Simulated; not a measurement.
# States layer by layer in tetragonal ZnSe monolayer

The density of states of tetragonal ZnSe monolayer, projected onto the atoms of each layer (PBE-D3(BJ), 12 × 12 k-points in the plane). Symbols along the top name the layers, the dashed line is the valence edge. The brightest or darkest 1 % of values share one colour.

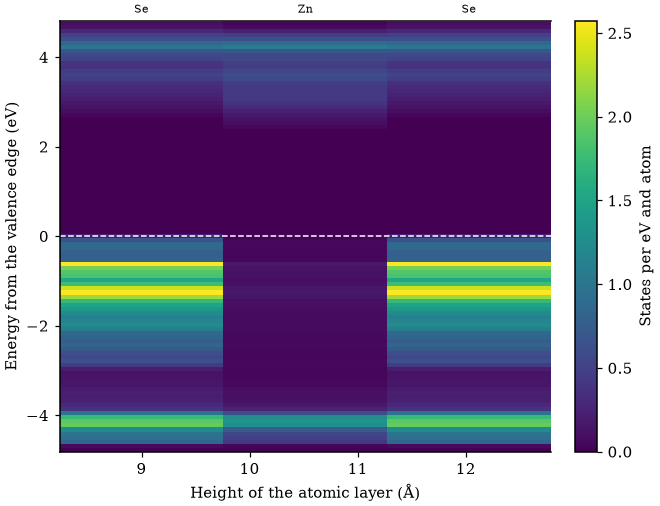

On this mesh of k-points the gap is 2.34 eV, and no layer has states in it. In the top 1 eV of the valence band the Se layers at 9.0 and 12.0 Å have the most states per atom (1.25 per eV), in the lowest 1 eV of the conduction band the Zn layer at 10.5 Å (0.26). Only some of the empty bands were computed, so the map stops below the last of them and may lack states near its top. The sheet is a model: the run doesn't tell whether it can be made.

Measured cost: 34 s on 2 threads of Arm Neoverse V2, shared host (SCF, bands and DOS, PBE-D3(BJ), ZnSe, 4 atoms, k-mesh 12×12×1, cutoff 420 eV).
